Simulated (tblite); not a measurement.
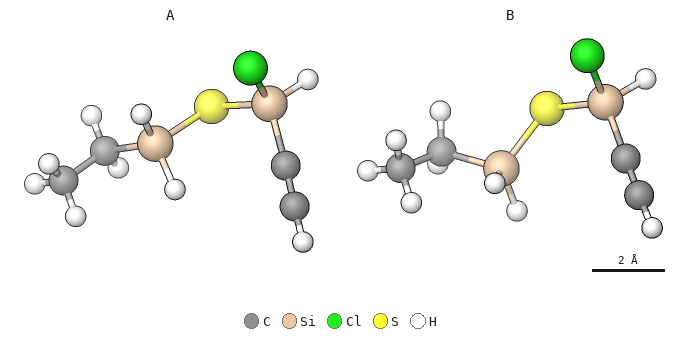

Two geometries of C4H9ClSSi2, drawn at one scale. One is the start of a relaxation, the other its converged end. Style: ball-and-stick. Shown at a tilt.

Computed with tblite, GFN2-xTB geometry optimisation, gas phase. 

Which one is relaxed?

Structure A is the relaxed one. The atom that moves furthest after the best rigid fit is an H atom (1.99 Å). By element the largest moves are H 1.99 Å, Si 0.92 Å, C 0.59 Å, Cl 0.36 Å, S 0.24 Å. Among the contacts that change: Cl–Si 2.102 → 2.019 Å, S–Si 2.091 → 2.150 Å, H–Si 1.494 → 1.450 Å, S–Si 2.119 → 2.159 Å. Among the angles between lasting bonds that change: Si–S–Si 116.6° → 103.8°, C–Si–H 104.1° → 112.7°, S–Si–H 115.5° → 108.1°. Groups turn about C–Si by about 45°, S–Si by about 35°, S–Si by about 30°. After 171 geometry steps the energy has fallen by 0.536 eV.

Timing: the GFN2-xTB geometry optimisation behind this (17 atoms in its input) took 3.4 s (wall time) on one thread of Arm Neoverse N1, with a peak memory of 0.18 GiB. The host was shared, so the time is rough.
